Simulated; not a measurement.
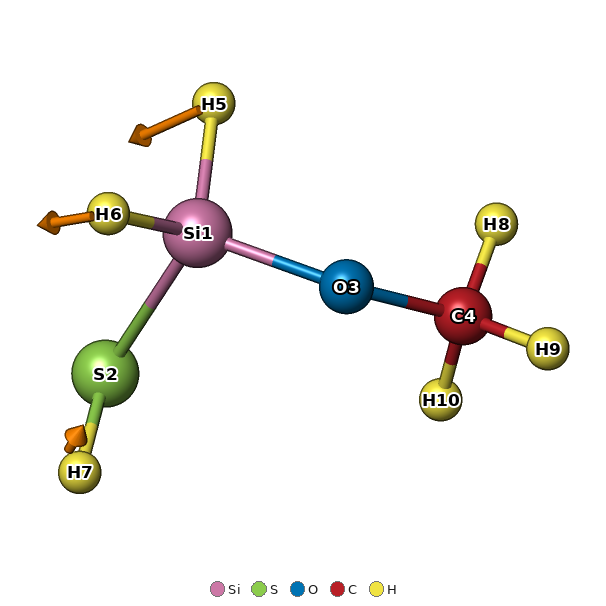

The arrows show one normal mode. Harmonic vibrations computed with RKS PBE0-D4/def2-TZVP at a stationary point of the same level.

Q: Describe the motion.

A: Mostly angle bending.

Q: At what wavenumber does it lie?

A: 900 cm⁻¹; it is mode 11 of 24 counted from the lowest.

A run of the PBE0-D4/def2-TZVP vibrational analysis behind this (10 atoms in its input) took 1.8 min of wall time on 4 threads of Arm Neoverse V1. The host was shared with other jobs. The program was a development build.
